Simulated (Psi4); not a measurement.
# C3H3NS (thiazole) at BHLYP/6-31G(d) (spherical functions)

Aim: the vertical singlet–triplet gap of C3H3NS (thiazole) at BHLYP/6-31G* (spherical functions), from 2 runs. 

The calculation is run with Psi4 1.11.

1 further run of the same task is left out (set aside as unsound or not needed).

## 1. The system as given

The species is C3H3NS (8 atoms), meant as a singlet with charge 0. SMILES: `c1cscn1`. The coordinates come from a PBE0-D4/def2-TZVP relaxation.

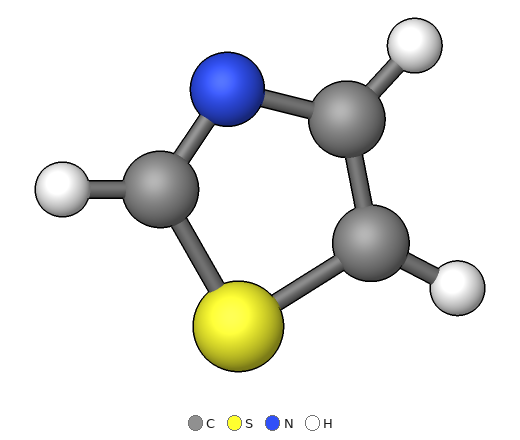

Viewed from a chosen angle; carbon grey, sulfur yellow, nitrogen blue, hydrogen white.

## 2. Energy and gradient at BHLYP/6-31G(d) (spherical functions)

Contents of c3h3ns.json:

```json
{
  "schema_name": "qcschema_input",
  "schema_version": 1,
  "molecule": {
    "schema_name": "qcschema_molecule",
    "schema_version": 2,
    "symbols": ["C", "C", "S", "C", "N", "H", "H", "H"],
    "geometry": [-0.59696448, 1.50157638, 0.88174621, 1.88311208, 0.90782443, 0.54556393, 2.11252483, -1.85571105, -1.09282862, -1.12325321, -2.01709367, -1.20961369, -2.29167087, -0.16232747, -0.1165961, -1.27688794, 3.16188975, 1.8623251, 3.53435477, 1.93035524, 1.1633154, -2.06698244, -3.57422799, -2.13935895],
    "molecular_charge": 0,
    "molecular_multiplicity": 1,
    "fix_symmetry": "c1",
    "fix_com": true,
    "fix_orientation": true
  },
  "driver": "gradient",
  "model": {
    "method": "bhhlyp",
    "basis": "6-31G*"
  },
  "keywords": {
    "puream": true,
    "e_convergence": 1e-09,
    "d_convergence": 1e-08,
    "scf_type": "pk",
    "dft_radial_points": 99,
    "dft_spherical_points": 590,
    "scf_properties": ["DIPOLE", "QUADRUPOLE", "MULLIKEN_CHARGES"]
  }
}
```

Command:

```sh
$ psi4 --qcschema c3h3ns.json -n 1 --memory 1600MB
```

stdout:

```text
[...]
  Running in c1 symmetry.
[...]
  Nuclear repulsion =  206.486931497896961
[...]
  Multiplicity = 1
[...]
  Nalpha       = 22
  Nbeta        = 22
[...]
    Number of basis functions: 80
[...]
   @RKS iter   1:  -568.75768174484074    6.90740e-04   6.65321e-03 ADIIS/DIIS
[...]
   @RKS iter  13:  -568.91676273995188   -3.18323e-12   4.51027e-09 DIIS
[...]
    Orbital Energies [Eh]
    ---------------------
    Doubly Occupied:
       1A    -90.085319     2A    -14.815043     3A    -10.655919
       4A    -10.624203     5A    -10.623239     6A     -8.372316
       7A     -6.228904     8A     -6.226263     9A     -6.224074
      10A     -1.098483    11A     -0.915803    12A     -0.852189
      13A     -0.682772    14A     -0.658685    15A     -0.590392
      16A     -0.500876    17A     -0.484328    18A     -0.478654
      19A     -0.428852    20A     -0.340588    21A     -0.334061
      22A     -0.294347
[...]
  @RKS Final Energy:  -568.91676273995188
   => Energetics <=
    Nuclear Repulsion Energy =            206.4869314978969612
    One-Electron Energy =               -1189.2793555574357924
    Two-Electron Energy =                 439.6675247555917281
    DFT Exchange-Correlation Energy =     -25.7918634360048706
    Empirical Dispersion Energy =           0.0000000000000000
    VV10 Nonlocal Energy =                  0.0000000000000000
    Total Energy =                       -568.9167627399519915
[...]
 Multipole Moments:
 ------------------------------------------------------------------------------------
     Multipole            Electronic (a.u.)      Nuclear  (a.u.)        Total (a.u.)
 ------------------------------------------------------------------------------------
 L = 1.  Multiply by 2.5417464519 to convert [e a0] to [Debye]
 Dipole X            :        -18.3202075           18.9265519            0.6063444
 Dipole Y            :         26.9463436          -26.9558093           -0.0094657
 Dipole Z            :         16.1073577          -16.1089704           -0.0016127
 Magnitude           :                                                    0.6064204
 L = 2.  Multiply by 1.3450342976 to convert [e a0^2] to [Debye ang]
 Quadrupole XX       :       -185.1618691          157.5460418          -27.6158272
 Quadrupole XY       :         32.9403999          -31.4735890            1.4668110
[...]
  Mulliken Charges: (a.u.)
   Center  Symbol    Alpha    Beta     Spin     Total
       1     C     2.98588  2.98588  0.00000  0.02824
       2     C     3.19773  3.19773  0.00000 -0.39546
       3     S     7.86125  7.86125  0.00000  0.27750
       4     C     3.07839  3.07839  0.00000 -0.15678
       5     N     3.67733  3.67733  0.00000 -0.35467
       6     H     0.40926  0.40926  0.00000  0.18147
       7     H     0.39456  0.39456  0.00000  0.21088
       8     H     0.39559  0.39559  0.00000  0.20883
   Total alpha = 22.00000, Total beta = 22.00000, Total charge =  0.00000
[...]
  -Total Gradient:
     Atom            X                  Y                   Z
    ------   -----------------  -----------------  -----------------
       1       -0.006788797748    -0.003553150218    -0.002143439993
       2        0.003305942412    -0.008976159461    -0.005310631547
       3       -0.005232988798     0.006068553560     0.003563067538
       4        0.009145541781    -0.003058202577    -0.001767708874
       5       -0.001417521794     0.007524929456     0.004457806858
       6       -0.001313681857     0.004131074728     0.002435992059
       7        0.003998580532     0.001882112649     0.001150717120
       8       -0.001691728256    -0.004021613065    -0.002387227296
[...]
```

The result, in JSON:

```text
{
 "driver": "gradient",
 "model": {
  "method": "bhhlyp",
  "basis": "6-31G*"
 },
 "success": true,
 "return_result": [-0.006788797748292344, -0.003553150217872031, -0.0021434399934723777, 0.003305942412194743, -0.008976159461423765, -0.005310631546536298, -0.005232988797674976, 0.006068553559891304, 0.0035630675378125892, 0.009145541780818826, -0.003058202577395211, -0.0017677088738887459, -0.0014175217937645035, 0.007524929456126941, 0.0044578068583013344, -0.0013136818573782558, 0.00413107472783128, 0.002435992058764838, 0.0039985805321119255, 0.001882112648964776, 0.0011507171204956923, -0.001691728256391245, -0.0040216130649484705, -0.0023872272963494853],
 "properties": {
  "calcinfo_nbasis": 80,
  "calcinfo_nmo": 80,
  "calcinfo_nalpha": 22,
  "calcinfo_nbeta": 22,
  "calcinfo_natom": 8,
  "nuclear_repulsion_energy": 206.48693149789696,
  "return_energy": -568.9167627399519,
  "return_gradient": [-0.006788797748292344, -0.003553150217872031, -0.0021434399934723777, 0.003305942412194743, -0.008976159461423765, -0.005310631546536298, -0.005232988797674976, 0.006068553559891304, 0.0035630675378125892, 0.009145541780818826, -0.003058202577395211, -0.0017677088738887459, -0.0014175217937645035, 0.007524929456126941, 0.0044578068583013344, -0.0013136818573782558, 0.00413107472783128, 0.002435992058764838, 0.0039985805321119255, 0.001882112648964776, 0.0011507171204956923, -0.001691728256391245, -0.0040216130649484705, -0.0023872272963494853],
  "scf_one_electron_energy": -1189.2793555574358,
  "scf_two_electron_energy": 439.6675247555917,
  "scf_xc_energy": -25.79186343600487,
  "scf_dipole_moment": [0.6063443756853992, -0.009465658357349582, -0.001612671551921352],
  "scf_total_energy": -568.9167627399519,
  "scf_total_gradient": [-0.006788797748292344, -0.003553150217872031, -0.0021434399934723777, 0.003305942412194743, -0.008976159461423765, -0.005310631546536298, -0.005232988797674976, 0.006068553559891304, 0.0035630675378125892, 0.009145541780818826, -0.003058202577395211, -0.0017677088738887459, -0.0014175217937645035, 0.007524929456126941, 0.0044578068583013344, -0.0013136818573782558, 0.00413107472783128, 0.002435992058764838, 0.0039985805321119255, 0.001882112648964776, 0.0011507171204956923, -0.001691728256391245, -0.0040216130649484705, -0.0023872272963494853],
  "scf_iterations": 13
 }
}
```

It took 20 s on 1 thread of Intel Xeon Platinum 8488C (Sapphire Rapids), shared host; peak memory 0.76 GiB.

## 3. The triplet: the energy at UBHLYP/6-31G(d) (spherical functions)

Contents of c3h3ns.xyz:

```xyz
8
C3H3NS
C     -0.315900     0.794600     0.466600
C      0.996500     0.480400     0.288700
S      1.117900    -0.982000    -0.578300
C     -0.594400    -1.067400    -0.640100
N     -1.212700    -0.085900    -0.061700
H     -0.675700     1.673200     0.985500
H      1.870300     1.021500     0.615600
H     -1.093800    -1.891400    -1.132100
```

Contents of c3h3ns.py:

```python
import psi4

psi4.set_memory(1600000000)
psi4.set_num_threads(1)
psi4.core.set_output_file('output.dat', False)

with open('c3h3ns.xyz') as f:
    atoms = ''.join(f.readlines()[2:])
mol = psi4.geometry('0 3\n' + atoms + 'symmetry c1\nno_reorient\nno_com')

psi4.set_options({
    'basis': '6-31G*',
    'reference': 'uks',
    'puream': True,
    'e_convergence': 1e-09,
    'd_convergence': 1e-08,
    'scf_type': 'pk',
    'dft_radial_points': 99,
    'dft_spherical_points': 590,
    'maxiter': 200,
})

e_tot, wfn = psi4.energy("BHHLYP", return_wfn=True)
print(f'total energy {e_tot:.8f} hartree = {e_tot * 27.211386:.5f} eV')
for k, v in sorted(psi4.core.scalar_variables().items()):
    print(f'{k:45s} {v:18.10f}')
```

Command:

```sh
$ python c3h3ns.py
```

output.dat:

```text
[...]
  Running in c1 symmetry.
[...]
  Nuclear repulsion =  206.486931293216486
[...]
  Multiplicity = 3
[...]
  Nalpha       = 23
  Nbeta        = 21
[...]
    Number of basis functions: 80
[...]
   @UKS iter   1:  -568.59853275126318    1.59840e-01   6.80092e-03 DIIS/ADIIS
[...]
   @UKS iter  19:  -568.77631507331694   -2.50111e-12   5.07032e-09 DIIS
[...]
   @S^2 Observed:                2.047956571E+00
[...]
    Orbital Energies [Eh]
    ---------------------
    Alpha Occupied:
       1A    -90.062595     2A    -14.815097     3A    -10.653527
       4A    -10.645516     5A    -10.626702     6A     -8.351264
       7A     -6.207775     8A     -6.204851     9A     -6.204385
      10A     -1.110826    11A     -0.923919    12A     -0.878039
      13A     -0.698117    14A     -0.671296    15A     -0.601036
      16A     -0.514682    17A     -0.509698    18A     -0.486303
      19A     -0.432005    20A     -0.368677    21A     -0.348149
      22A     -0.339292    23A     -0.150094
    Alpha Virtual:
      24A      0.071246    25A      0.075363    26A      0.143363
[...]
  @UKS Final Energy:  -568.77631507331694
   => Energetics <=
    Nuclear Repulsion Energy =            206.4869312932164860
    One-Electron Energy =               -1189.2093378394720276
    Two-Electron Energy =                 439.7660908886918492
    DFT Exchange-Correlation Energy =     -25.8199994157531307
    Empirical Dispersion Energy =           0.0000000000000000
    VV10 Nonlocal Energy =                  0.0000000000000000
    Total Energy =                       -568.7763150733168231
[...]
 Multipole Moments:
 ------------------------------------------------------------------------------------
     Multipole            Electronic (a.u.)      Nuclear  (a.u.)        Total (a.u.)
 ------------------------------------------------------------------------------------
 L = 1.  Multiply by 2.5417464519 to convert [e a0] to [Debye]
 Dipole X            :        -18.4997419           18.9265520            0.4268101
 Dipole Y            :         27.2790925          -26.9558093            0.3232832
 Dipole Z            :         16.3036599          -16.1089704            0.1946895
 Magnitude           :                                                    0.5697217
[...]
```

The script printed:

```text
total energy -568.77631507 hartree = -15477.19186 eV
CURRENT ENERGY                                   -568.7763150733
CURRENT REFERENCE ENERGY                         -568.7763150733
DD SOLVATION ENERGY                                 0.0000000000
DFT FUNCTIONAL TOTAL ENERGY                      -568.7763150733
DFT TOTAL ENERGY                                 -568.7763150733
DFT VV10 ENERGY                                     0.0000000000
DFT XC ENERGY                                     -25.8199994158
GRID ELECTRONS ALPHA                               22.9999999935
GRID ELECTRONS BETA                                20.9999999128
GRID ELECTRONS TOTAL                               43.9999999063
NUCLEAR REPULSION ENERGY                          206.4869312932
ONE-ELECTRON ENERGY                             -1189.2093378395
PCM POLARIZATION ENERGY                             0.0000000000
PE ENERGY                                           0.0000000000
SCF ITERATION ENERGY                             -568.7763150733
SCF ITERATIONS                                     19.0000000000
SCF TOTAL ENERGY                                 -568.7763150733
TWO-ELECTRON ENERGY                               439.7660908887
XC GRID RADIAL POINTS                              99.0000000000
XC GRID SPHERICAL POINTS                          590.0000000000
XC GRID TOTAL POINTS                           437087.0000000000
```

Wall time 30 s (1 thread of Intel Xeon Platinum 8488C (Sapphire Rapids), shared host); peak memory 0.76 GiB.

## 4. Results

Level: BHLYP/6-31G* (spherical functions).

| quantity | value |
| --- | --- |
| singlet: total energy | -568.91676 Eh |
| singlet: dipole moment | 1.54 D |
| singlet: HOMO energy | -8.01 eV |
| singlet: LUMO energy | 0.60 eV |
| singlet: HOMO–LUMO gap | 8.61 eV |
| singlet: largest force on an atom | 0.563 eV/Å |
| triplet: total energy | -568.77632 Eh |
| triplet: dipole moment | 1.45 D |
| triplet: HOMO energy (highest over α and β) | -4.08 eV |
| triplet: LUMO energy (lowest over α and β) | -3.09 eV |
| triplet: ⟨S²⟩ | 2.048 |
| vertical energy of the triplet above the singlet | 3.822 eV |

What this shows: At this shape the triplet lies 3.82 eV (88 kcal/mol) above the singlet. The largest force (singlet) is 0.56 eV/Å: the shape isn't a stationary point for this species at this level.
